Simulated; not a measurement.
**Simulated STM of Pt(511)**

Wanted: filled- and empty-state images of Pt(511).

Main program and level: unnamed code; plane-wave DFT, PBE, built-in PAW, in the first sound run; inputs show where later runs differ.

**1. The structure**

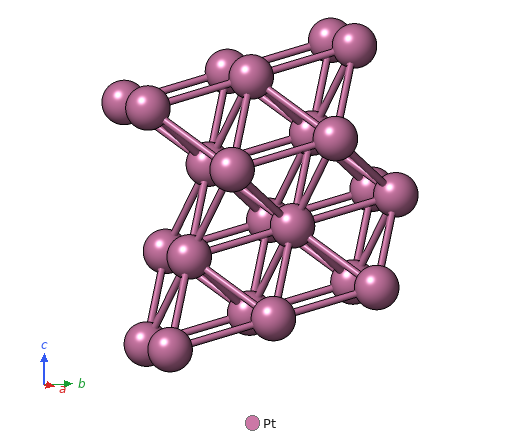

The cell as given, from the side, with the c axis up (platinum pink). 2×1×1 cells are drawn.

The cell holds 11 atoms: 11 Pt. Cell: a = 2.772 Å, b = 7.334 Å, c = 24.544 Å, α = 90.0°, β = 90.0°, γ = 100.9°. Vacuum lies along c.

**2. Relaxing the slab**

The structure is relaxed first, because levels and dipoles at a surface follow the positions of the outer atoms.

Input file input.yaml:

```yaml
crystal:
  lattice:
    - [2.77185858, 0.0, 0.0]
    - [-1.38592929, 7.20149984, 0.0]
    - [0.0, 0.0, 24.5440435174]
  atoms:
    - { symbol: Pt, position: [0.55555556, 0.11111111, 0.3463162047] }
    - { symbol: Pt, position: [0.74074074, 0.48148148, 0.3770529638] }
    - { symbol: Pt, position: [0.92592593, 0.85185185, 0.4077897228] }
    - { symbol: Pt, position: [0.11111111, 0.22222222, 0.4385264819] }
    - { symbol: Pt, position: [0.2962963, 0.59259259, 0.4692632409] }
    - { symbol: Pt, position: [0.48148148, 0.96296296, 0.5] }
    - { symbol: Pt, position: [0.66666667, 0.33333333, 0.5307367591] }
    - { symbol: Pt, position: [0.85185185, 0.7037037, 0.5614735181] }
    - { symbol: Pt, position: [0.03703704, 0.07407407, 0.5922102772] }
    - { symbol: Pt, position: [0.22222222, 0.44444444, 0.6229470362] }
    - { symbol: Pt, position: [0.40740741, 0.81481481, 0.6536837953] }
kpoints:
  mp_grid: { grid: [10, 4, 1] }
hamiltonian:
  xc: pbe
scf:
  occupations: { method: fermi_dirac, width: 0.1 }
  convergence: { dr2_threshold: 1.0e-08 }
efield:
  axis: 3
  dipole_correction: true
  ramp_position: 0.97
  ramp_width: 0.06
relax:
  f_tol: 0.015
  max_steps: 90
  constraints: [{ sites: [0, 1, 2] }]
output:
  write_potential: true
  write_density: true
  volumetric_format: npy
```

The run is started by

```bash
$ dft run input.yaml --threads 4 --pin off --max-ram 6144MiB --backend cpu --events-out ev --progress --plain --runs-dir out
```

Numbers of over 12 decimals in the logs are rounded to 6 here.

Output:

```text
Warning: crystal.symmetry: narrowed to the stabiliser of the k-point mesh — unitary ops 2 → 1; excluded 1 operation that carries a point of the 10×4×1 mesh (shift [0, 0, 0]) off the mesh (the run samples exactly the mesh kpoints.mp_grid names, as under crystal.symmetry.detect: false, and its converged state has the mesh's symmetry, not the crystal's; ε∞, the Born charges and the force constants of a linear response (`dielectric:` by the response, `phonons.method: dfpt`) are averaged over those of the crystal's operations that the state keeps within a tolerance, where `mesh_tensors`, `unaveraged_element` or `gamma_mean_max_change_ev_ang2` stands beside them; [rest of the remark cut]
Engine: dft, aarch64-unknown-linux-gnu
Pseudopotentials: kind: paw
Pseudopotential: Pt, paw, valence charge 18, recommended cutoff 420 eV (normal), Pt.paw
Functional definition: PBE
  parameter kappa = 0.804
  parameter beta = 0.066725
  exchange = pbe_x(kappa = kappa, mu = beta*pi^2/3)
  correlation = pbe_c(beta = beta)
Crystal: 11 atoms, lattice volume = 489.937 Å³
Basis set: ecut = 420 eV, 9611 PW (Γ), exchange–correlation on 40×100×360 points (8 copies of the dense FFT grid, shifted against one another)
Bands: 119, of which v1, the nominal top of the filled ones, is band 99 counted from 1 (98 counted from 0)
Symmetry: 1 space group operations
k-points: 22 of 40 (time reversal used)
Non-local potential: Pt, projectors of the file, l = 0: 3, l = 1: 2, l = 2: 2, l = 3: 1
PAW form: soft (Blöchl's): semilocal exchange-correlation on the pseudo side does not see the compensation charge
PAW one-centre angular grid: Pt, 590 points (default); XC on 64 Gauss nodes
Initial density: superposition of atomic densities (neutral atoms: chi_scale 0, normalization atom), corrected by the library's trained network
Initial wavefunctions: pseudopotential atomic-orbital guess
Functional: x = pbe(κ = 0.804, μ = 0.219515), c = pbe(β = 0.066725)
SCF iter   1: F=—  HF=-137748.781416 eV  |F-HF|=—  |Δ(HF+E_count)|=         —  Δρ=8.29e-3  dr2=2.27e0  ethr=1.77e-3  p=0.000 e·Å  D=9.26e-14 V/Å  ΔV_dip=-0.00 eV  dr2_dipole=7.36e-7  V_vac-E_F(+/−)=5.06/5.06 eV  ⟨swp⟩=7.5  Hψ=11139  notcnv=0  defer=99
efield: sawtooth ramp at fractional position 0.9700 (set: `efield.ramp_position`, or a place that a band, a saddle search or an elastic batch's reference lends), width 0.0600; the density the first Hamiltonian is built on has a dipole p = 0.000 e·Å; the dipole correction subtracts the counter field D = 9.26e-14 V/Å, which shifts the + side's vacuum level by -0.00 eV against the − side's; the planar-averaged density in the ramp window peaks in size at 5.1e-6 e/Å³
preconditioner: auto → LDOS  [metal: Δε(μ)=0.007 eV  Ē_g=7.046 eV  σ=0.100 eV  W_gap=0.02  n_scr=90 (ndim 8)  ℏωp=17.6 eV  f_vac=0.596  D(μ)=18.64/eV (n_scr^D=130)  β→1.0]
SCF iter   2: F=—  HF=-137748.726941 eV  |F-HF|=—  |Δ(HF+E_count)|=   5.45e-2  Δρ=4.67e-3  dr2=1.71e-1  ethr=1.15e-3  p=-0.000 e·Å  D=-3.57e-5 V/Å  ΔV_dip=0.00 eV  dr2_dipole=8.66e-7  V_vac-E_F(+/−)=5.52/5.52 eV  ⟨swp⟩=2.3  Hψ=3213  notcnv=0  defer=147
SCF iter   3: F=—  HF=-137748.712912 eV  |F-HF|=—  |Δ(HF+E_count)|=   1.40e-2  Δρ=1.72e-3  dr2=1.06e-1  ethr=8.65e-5  p=0.000 e·Å  D=2.02e-5 V/Å  ΔV_dip=-0.00 eV  dr2_dipole=6.28e-8  V_vac-E_F(+/−)=5.42/5.42 eV  ⟨swp⟩=2.5  Hψ=4581  notcnv=0  defer=147
SCF iter   4: F=—  HF=-137748.704245 eV  |F-HF|=—  |Δ(HF+E_count)|=   8.67e-3  Δρ=5.58e-4  dr2=2.86e-3  ethr=5.35e-5  p=0.000 e·Å  D=1.04e-6 V/Å  ΔV_dip=-0.00 eV  dr2_dipole=2.24e-9  V_vac-E_F(+/−)=5.50/5.50 eV  ⟨swp⟩=2.0  Hψ=3503  notcnv=0  defer=147
SCF iter   5: F=—  HF=-137748.704347 eV  |F-HF|=—  |Δ(HF+E_count)|=   1.03e-4  Δρ=2.66e-4  dr2=7.44e-4  ethr=1.44e-6  p=-0.000 e·Å  D=-2.22e-6 V/Å  ΔV_dip=0.00 eV  dr2_dipole=3.12e-9  V_vac-E_F(+/−)=5.49/5.49 eV  ⟨swp⟩=2.7  Hψ=4173  notcnv=0  defer=147
SCF iter   6: F=—  HF=-137748.704380 eV  |F-HF|=—  |Δ(HF+E_count)|=   3.22e-5  Δρ=1.22e-4  dr2=2.19e-4  ethr=3.76e-7  p=0.000 e·Å  D=1.96e-6 V/Å  ΔV_dip=-0.00 eV  dr2_dipole=2.43e-11  V_vac-E_F(+/−)=5.49/5.49 eV  ⟨swp⟩=2.2  Hψ=3707  notcnv=0  defer=147
SCF iter   7: F=—  HF=-137748.704375 eV  |F-HF|=—  |Δ(HF+E_count)|=   4.47e-6  Δρ=6.13e-5  dr2=3.74e-5  ethr=1.11e-7  p=-0.000 e·Å  D=-8.17e-7 V/Å  ΔV_dip=0.00 eV  dr2_dipole=4.05e-11  V_vac-E_F(+/−)=5.49/5.49 eV  ⟨swp⟩=1.8  Hψ=3167  notcnv=0  defer=147
SCF iter   8: F=—  HF=-137748.704379 eV  |F-HF|=—  |Δ(HF+E_count)|=   4.18e-6  Δρ=2.08e-5  dr2=4.44e-6  ethr=1.89e-8  p=0.000 e·Å  D=6.52e-7 V/Å  ΔV_dip=-0.00 eV  dr2_dipole=2.38e-10  V_vac-E_F(+/−)=5.49/5.49 eV  ⟨swp⟩=2.3  Hψ=3536  notcnv=0  defer=147
SCF iter   9: F=—  HF=-137748.703441 eV  |F-HF|=—  |Δ(HF+E_count)|=   9.38e-4  Δρ=9.86e-6  dr2=1.05e-6  ethr=2.24e-9  p=-0.000 e·Å  D=-5.84e-7 V/Å  ΔV_dip=0.00 eV  dr2_dipole=8.96e-13  V_vac-E_F(+/−)=5.49/5.49 eV  ⟨swp⟩=2.0  Hψ=3775  notcnv=0  defer=138
SCF iter  10: F=—  HF=-137748.703441 eV  |F-HF|=—  |Δ(HF+E_count)|=   1.83e-7  Δρ=5.17e-6  dr2=3.29e-7  ethr=5.31e-10  p=0.000 e·Å  D=3.06e-7 V/Å  ΔV_dip=-0.00 eV  dr2_dipole=1.60e-13  V_vac-E_F(+/−)=5.49/5.49 eV  ⟨swp⟩=2.1  Hψ=3552  notcnv=0  defer=138
SCF iter  11: F=—  HF=-137748.703441 eV  |F-HF|=—  |Δ(HF+E_count)|=   7.17e-8  Δρ=2.64e-6  dr2=6.64e-8  ethr=1.66e-10  p=-0.000 e·Å  D=-1.25e-7 V/Å  ΔV_dip=0.00 eV  dr2_dipole=2.48e-13  V_vac-E_F(+/−)=5.49/5.49 eV  ⟨swp⟩=2.1  Hψ=3403  notcnv=0  defer=138
SCF iter  12: F=-137748.703442 eV  HF=-137748.703442 eV  |F-HF|=2.37e-8  |Δ(HF+E_count)|=   9.92e-8  Δρ=7.60e-7  dr2=6.53e-9  ethr=5.05e-12  p=0.000 e·Å  D=3.04e-8 V/Å  ΔV_dip=-0.00 eV  dr2_dipole=4.90e-13  V_vac-E_F(+/−)=5.49/5.49 eV  ⟨swp⟩=8.1  Hψ=18712  notcnv=0
SCF 1 converged in 12 iterations: F = -137748.703442 eV  dr2 = 6.53e-9
  greatest PAW one-centre occupation: 1.000 electrons in one spin orbital (limit 2), on the Pt atom at site 6 (counted from 0), in its partial waves of l = 0
relax step   1: F+E_penalty+E_count = -137748.70344158 eV  Δ(F+E_penalty+E_count) = +0.000e0 eV  max|allowed force component| = 1.035e0 eV/Å  Δτ_max = 0.0000 Å  (12 SCF iters, accepted)
Initial density: handed on by an earlier stage of this run
Initial wavefunctions: those handed on with the density
iter 1 solved again at ethr=2.79e-4 eV; its pass at ethr=3.10e-3 eV (dr2=5.51e-1 eV) is discarded
SCF iter   1: F=—  HF=-137748.908581 eV  |F-HF|=—  |Δ(HF+E_count)|=         —  Δρ=8.24e-3  dr2=4.90e-1  ethr=2.79e-4  p=-0.000 e·Å  D=-4.72e-7 V/Å  ΔV_dip=0.00 eV  dr2_dipole=7.14e-2  V_vac-E_F(+/−)=5.49/5.49 eV  ⟨swp⟩=1.6  Hψ=8798  notcnv=0  defer=150
[...]
SCF iter  11: F=-137748.917652 eV  HF=-137748.917652 eV  |F-HF|=1.08e-8  |Δ(HF+E_count)|=   6.77e-8  Δρ=5.98e-7  dr2=4.41e-9  ethr=5.05e-12  p=-0.006 e·Å  D=-2.27e-3 V/Å  ΔV_dip=0.06 eV  dr2_dipole=8.99e-10  V_vac-E_F(+/−)=5.56/5.50 eV  ⟨swp⟩=8.2  Hψ=18605  notcnv=0
SCF 3 converged in 11 iterations: F = -137748.917652 eV  dr2 = 4.41e-9
relax step   3: F+E_penalty+E_count = -137748.91765213 eV  Δ(F+E_penalty+E_count) = -4.879e-2 eV  max|allowed force component| = 6.993e-2 eV/Å  Δτ_max = 0.1630 Å  (11 SCF iters, accepted)
[...]
relax step   4: F+E_penalty+E_count = -137748.92063237 eV  Δ(F+E_penalty+E_count) = -2.980e-3 eV  max|allowed force component| = 6.978e-2 eV/Å  Δτ_max = 0.0713 Å  (10 SCF iters, accepted)
SCF iter   1: F=—  HF=-137748.922837 eV  |F-HF|=—  |Δ(HF+E_count)|=         —  Δρ=1.04e-3  dr2=2.22e-3  ethr=1.28e-5  p=-0.007 e·Å  D=-2.67e-3 V/Å  ΔV_dip=0.07 eV  dr2_dipole=5.06e-6  V_vac-E_F(+/−)=5.57/5.51 eV  ⟨swp⟩=2.3  Hψ=4740  notcnv=0  defer=148
efield: sawtooth ramp at fractional position 0.9700 (set: `efield.ramp_position`, or a place that a band, a saddle search or an elastic batch's reference lends), width 0.0600; the density the first Hamiltonian is built on has a dipole p = -0.007 e·Å; the dipole correction subtracts the counter field D = -2.67e-3 V/Å, which shifts the + side's vacuum level by +0.07 eV against the − side's; the planar-averaged density in the ramp window peaks in size at 1.2e-6 e/Å³
preconditioner: auto → LDOS  [metal: Δε(μ)=0.024 eV  Ē_g=7.098 eV  σ=0.100 eV  W_gap=0.06  n_scr=90 (ndim 8)  ℏωp=17.6 eV  f_vac=0.592  D(μ)=18.54/eV (n_scr^D=124)  β→1.0]
SCF iter   2: F=—  HF=-137748.922441 eV  |F-HF|=—  |Δ(HF+E_count)|=   3.96e-4  Δρ=2.78e-4  dr2=5.56e-4  ethr=1.12e-6  p=-0.007 e·Å  D=-2.62e-3 V/Å  ΔV_dip=0.06 eV  dr2_dipole=1.96e-5  V_vac-E_F(+/−)=5.57/5.50 eV  ⟨swp⟩=3.1  Hψ=6533  notcnv=0  defer=148
SCF iter   3: F=—  HF=-137748.922322 eV  |F-HF|=—  |Δ(HF+E_count)|=   1.20e-4  Δρ=1.13e-4  dr2=1.18e-4  ethr=2.81e-7  p=-0.007 e·Å  D=-2.70e-3 V/Å  ΔV_dip=0.07 eV  dr2_dipole=1.24e-7  V_vac-E_F(+/−)=5.57/5.50 eV  ⟨swp⟩=2.1  Hψ=4281  notcnv=0  defer=148
SCF iter   4: F=—  HF=-137748.922305 eV  |F-HF|=—  |Δ(HF+E_count)|=   1.64e-5  Δρ=3.65e-5  dr2=1.55e-5  ethr=5.97e-8  p=-0.007 e·Å  D=-2.72e-3 V/Å  ΔV_dip=0.07 eV  dr2_dipole=4.71e-10  V_vac-E_F(+/−)=5.57/5.50 eV  ⟨swp⟩=2.1  Hψ=3937  notcnv=0  defer=148
SCF iter   5: F=—  HF=-137748.921346 eV  |F-HF|=—  |Δ(HF+E_count)|=   9.59e-4  Δρ=1.45e-5  dr2=3.21e-6  ethr=7.85e-9  p=-0.007 e·Å  D=-2.71e-3 V/Å  ΔV_dip=0.07 eV  dr2_dipole=2.55e-9  V_vac-E_F(+/−)=5.57/5.50 eV  ⟨swp⟩=3.2  Hψ=5194  notcnv=0  defer=148
SCF iter   6: F=—  HF=-137748.921346 eV  |F-HF|=—  |Δ(HF+E_count)|=   4.47e-7  Δρ=7.29e-6  dr2=6.15e-7  ethr=1.62e-9  p=-0.007 e·Å  D=-2.71e-3 V/Å  ΔV_dip=0.07 eV  dr2_dipole=1.41e-9  V_vac-E_F(+/−)=5.57/5.50 eV  ⟨swp⟩=2.5  Hψ=3604  notcnv=0  defer=148
SCF iter   7: F=—  HF=-137748.921346 eV  |F-HF|=—  |Δ(HF+E_count)|=   1.91e-7  Δρ=2.91e-6  dr2=9.32e-8  ethr=3.11e-10  p=-0.007 e·Å  D=-2.71e-3 V/Å  ΔV_dip=0.07 eV  dr2_dipole=3.94e-9  V_vac-E_F(+/−)=5.57/5.50 eV  ⟨swp⟩=2.5  Hψ=3565  notcnv=0  defer=148
SCF iter   8: F=-137748.921346 eV  HF=-137748.921346 eV  |F-HF|=1.12e-8  |Δ(HF+E_count)|=   7.62e-8  Δρ=8.91e-7  dr2=9.14e-9  ethr=5.05e-12  p=-0.007 e·Å  D=-2.71e-3 V/Å  ΔV_dip=0.07 eV  dr2_dipole=2.19e-10  V_vac-E_F(+/−)=5.57/5.50 eV  ⟨swp⟩=8.7  Hψ=19003  notcnv=0
SCF 5 converged in 8 iterations: F = -137748.921346 eV  dr2 = 9.14e-9
relax step   5: F+E_penalty+E_count = -137748.92134645 eV  Δ(F+E_penalty+E_count) = -7.141e-4 eV  max|allowed force component| = 1.153e-2 eV/Å  Δτ_max = 0.0160 Å  (8 SCF iters, accepted)
NSCF: frozen V_eff on 22 k-points
the band table was solved once a step of the walk had ended and its energy, with any forces and stress, was formed, with the checks that follow a solve (13927 applications of the Hamiltonian). They found nothing against the state; the energy, forces and stress were not computed again (output.eigenvalues in the input reference)
WARN: The input density's exchange-correlation potential varies sharply where the density is thin. Do not read a vacuum level from v_tot or v_xc, or from such a field of the output density. On a cell that repeats whose density bears no net charge and no dipole along the vacuum's axis use v_es (v_loc + v_h of the components); under efield.dipole_correction with no amplitude use v_es + v_field, which holds any external [...]
SCF converged after 8 iterations
Free energy (F): -137748.921346 eV
Harris-Foulkes:  -137748.921346 eV  (|F-HF|=1.12e-8)
Internal energy: -137748.322829 eV  (E = F + TS)
E sigma→0 (E₀):  -137748.622087 eV
Entropy (-TS):   -0.598518 eV (-54.411 meV/atom)
Fermi energy:    4.203160 eV
Dipole field:    D = -0.002701 V/Å  (p = -0.007312 e·Å, saw-weighted, corrected)
Work function:   Φ+ = 5.5707 eV   Φ− = 5.5044 eV
Levels:          The Fermi level and band energies are counted from a zero that moves with the ramp; work functions are not
--- Per-component energies (eV) ---
  E_band       = -5125.060853
  E_kinetic    = 7001.607722
  E_local      = -328109.679503  (includes V_loc(G=0)·N_el)
  E_nonlocal   = 2202.488435
  E_hartree    = 160136.910240
  E_xc         = -2870.088349
  E_vxc        = -3317.853016  (∫ρ·V_xc dr)
  E_paw        = -103995.043499  (= ΣΔE_a)
  E_vpaw       = -3175.493277  (= ΣTr[D̂ρ^β])
  E_aug_tail   = 0.002190  (compensation charges beyond the density's cutoff)
  E_efield     = 0.000010  (sawtooth field / dipole correction)
  E_vefield    = 0.036363  (∫n·V_field dr)
  E_ewald      = 127885.479926
  E_smearing   = -0.598518  (= −TS)
  E_closure    = -0.000000  (closes the sum)
  Σ components = -137748.921346   (vs F -137748.921346, Δ=0.00e0)
--- Forces (eV/Å), atoms counted from 1 ---
  atom   1  Pt     0.00347070     0.17977488     0.64517544
  atom   2  Pt    -0.00396752    -0.00598815     0.12033164
  atom   3  Pt     0.00073842    -0.17003241    -0.76300909
  atom   4  Pt     0.00009579    -0.00023462     0.00109490
  atom   5  Pt     0.00035645    -0.00055644     0.00221842
  atom   6  Pt    -0.00020852    -0.00065965    -0.01043088
  atom   7  Pt    -0.00016494     0.00625074     0.00120091
  atom   8  Pt    -0.00014696    -0.01152578    -0.00108576
  atom   9  Pt     0.00002373     0.00615453     0.00355025
  atom  10  Pt    -0.00017343    -0.00357888    -0.00443278
  atom  11  Pt    -0.00002387     0.00037241     0.00538422
  max |Σ_I F_I| component: 2.34e-5 eV/Å
--- Band table (eV; the first three rows and the last of 22) ---
  k-point 0: bands = [... 95 lower, 3.5642, 3.8862, 3.9535, 4.0765, 4.1298, 4.3119, 4.3533, 4.3758, ... 16 higher]
  k-point 1: bands = [... 95 lower, 3.7170, 3.7619, 3.8410, 4.0231, 4.0882, 4.1277, 4.2887, 4.3131, ... 16 higher]
  k-point 2: bands = [... 95 lower, 3.6968, 3.7322, 3.8811, 3.9321, 4.1626, 4.2261, 4.2750, 4.3614, ... 16 higher]
  k-point 21: bands = [... 95 lower, 4.4071, 4.5727, 4.8258, 4.9173, 5.3587, 6.1809, 6.3864, 6.6946, ... 16 higher]
--- Relaxed structure (5 steps of the walk, 5 accepted, 0 SCFs on fresh bases) ---
  F+E_penalty+E_count = -137748.92134645 eV   max|allowed force component| = 1.153e-2 eV/Å
  atoms:
    - { symbol: Pt, position: [0.555555555, 0.11111111, 0.3463162047] }
    - { symbol: Pt, position: [0.74074074, 0.481481, 0.3770529638] }
    - { symbol: Pt, position: [0.925925925, 0.85185185, 0.4077897228] }
    - { symbol: Pt, position: [0.111774, 0.224709, 0.439975] }
    - { symbol: Pt, position: [0.300161, 0.601020, 0.470102] }
    - { symbol: Pt, position: [0.487124, 0.976424, 0.504393] }
    - { symbol: Pt, position: [0.666360, 0.337065, 0.535255] }
    - { symbol: Pt, position: [0.856984, 0.717207, 0.562345] }
    - { symbol: Pt, position: [0.048496, 0.102509, 0.606358] }
    - { symbol: Pt, position: [0.230664, 0.464918, 0.627161] }
    - { symbol: Pt, position: [0.409441, 0.824497, 0.653713] }
```

Run time: 3.7 min. Hardware: 4 threads of Arm Neoverse V1, shared host; peak memory 1.8 GiB.

Relaxation path:

| step | energy less that of the first step (eV) | largest force component (eV/Å) |
| --- | --- | --- |
| 1 | 0.0000 | 1.0350 |
| 2 | -0.1654 | 0.3407 |
| 3 | -0.2142 | 0.0699 |
| 4 | -0.2172 | 0.0698 |
| 5 | -0.2179 | 0.0115 |

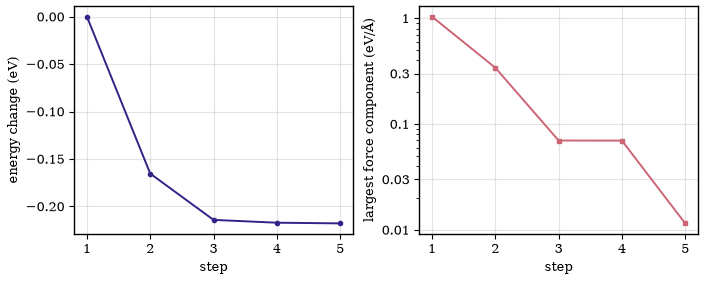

Energy and largest force along the relaxation.

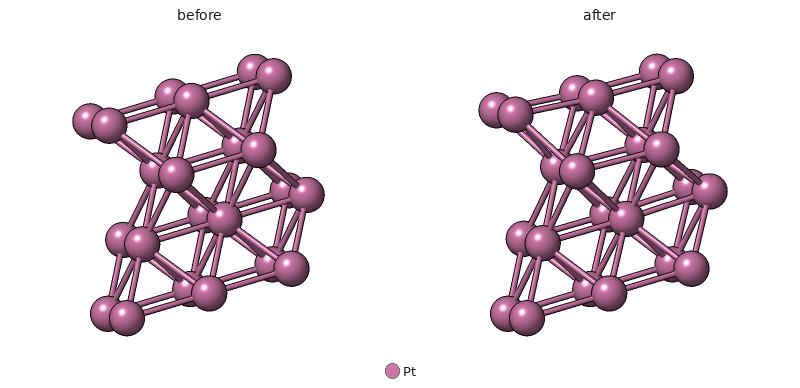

Before and after, at one scale.

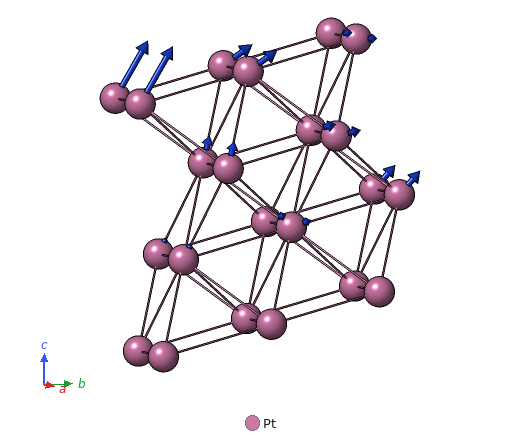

Displacements in the relaxation, exaggerated; the longest in the cell stands for 0.40 Å. 2×1×1 cells are drawn.

The atoms that moved most (Å):

| atom | dx | dy | dz | length |
| --- | --- | --- | --- | --- |
| Pt9 | -0.008 | 0.205 | 0.347 | 0.403 |
| Pt10 | -0.005 | 0.147 | 0.103 | 0.180 |
| Pt6 | -0.003 | 0.097 | 0.108 | 0.145 |
| Pt7 | -0.006 | 0.027 | 0.111 | 0.114 |
| Pt8 | -0.004 | 0.097 | 0.021 | 0.100 |
| Pt11 | -0.008 | 0.070 | 0.001 | 0.070 |
| Pt5 | -0.001 | 0.061 | 0.021 | 0.064 |
| Pt4 | -0.002 | 0.018 | 0.036 | 0.040 |

Numbers from this step:

```
energy at zero smearing        : -137748.6221 eV
work function, upper face      : 5.571 eV
work function, lower face      : 5.504 eV
dipole along the normal        : -0.007312 e·Å
step between the vacuum levels : 0.06628 eV
```

The relaxation took 5 steps and lowered the energy by 0.22 eV; the largest force on the free atoms ends at 0.012 eV/Å.

The work function of the upper face is 5.57 eV.

(Part 1 of 3 ends here.)

[Logs are printed without paths, hosts, clocks, repeated set-up lines and the standing remarks that a program may print on its own settings, such as how far it seeks lower states.]

[Hosts, paths, dates, database ids (printed as entryN), source tags and the programs' standing remarks are cut or masked in the printed files.]
